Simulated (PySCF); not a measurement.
**Run report: CHF₃, single-point calculation**

CHF₃, SMILES FC(F)F, computed with MP2/ccECP-aug-cc-pVDZ, RHF, core potentials ccecp (PySCF 2.14.0).

The geometry comes from this level: GFN2-xTB.

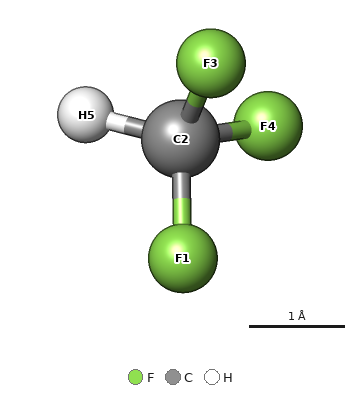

The input geometry (ball-and-stick view, seen at an oblique angle; atoms are numbered from 1 in the order of the input).

### Input (job.py)
```python
from pyscf import gto, scf, mp

mol = gto.M(
    atom='''
F   -0.667670  -0.332390   1.075060
C    0.018950   0.054610   0.006800
F    1.042420  -0.774930  -0.157420
F   -0.771270  -0.038770  -1.056390
H    0.377570   1.091490   0.131950
''',
    ecp={'F': 'ccecp', 'C': 'ccecp', 'H': 'ccecp'},
    verbose=3,
    basis='ccecp-aug-cc-pvdz',
    max_memory=1860,
)

calc0 = scf.RHF(mol)
calc0.conv_tol = 1e-10
calc0.kernel()
if not calc0.converged:
    calc0 = calc0.newton().run(calc0.mo_coeff, calc0.mo_occ)

pt = mp.MP2(calc0).run()
e_tot = pt.e_tot
print('E = %.10f Eh' % e_tot)
```

Run on 1 thread of Arm Neoverse V2, 24 GiB of memory available, shared host.

Launched with:
```bash
OMP_NUM_THREADS=1 python job.py
```

### Log
```
converged SCF energy = -78.1328133581503
E(RMP2) = -78.8581484456649  E_corr = -0.725335087514609
E(SCS-RMP2) = -78.8353004474097  E_corr = -0.702487089259333
E = -78.8581484457 Eh
```

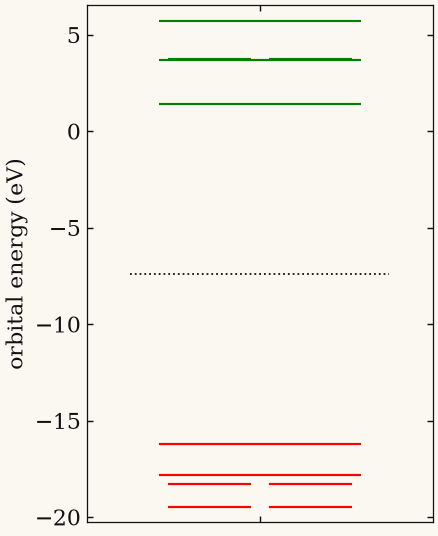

Orbital energies near the frontier (SCF reference); the dotted line parts filled from empty levels, and levels within 0.02 eV of each other stand side by side. Highest filled −16.18 eV, lowest empty 1.40 eV, 17.58 eV apart.

### Key numbers

| quantity | value |
| --- | --- |
| outcome | converged |
| total energy | −78.858148 hartree |
| SCF energy | −78.132813 hartree |
| correlation energy | −0.725335 hartree |
| basis functions | 97 |
| HOMO of the SCF reference | −16.18 eV |
| LUMO of the SCF reference | 1.40 eV |
| wall time | 4.8 s |
| peak memory | 0.25 GiB |
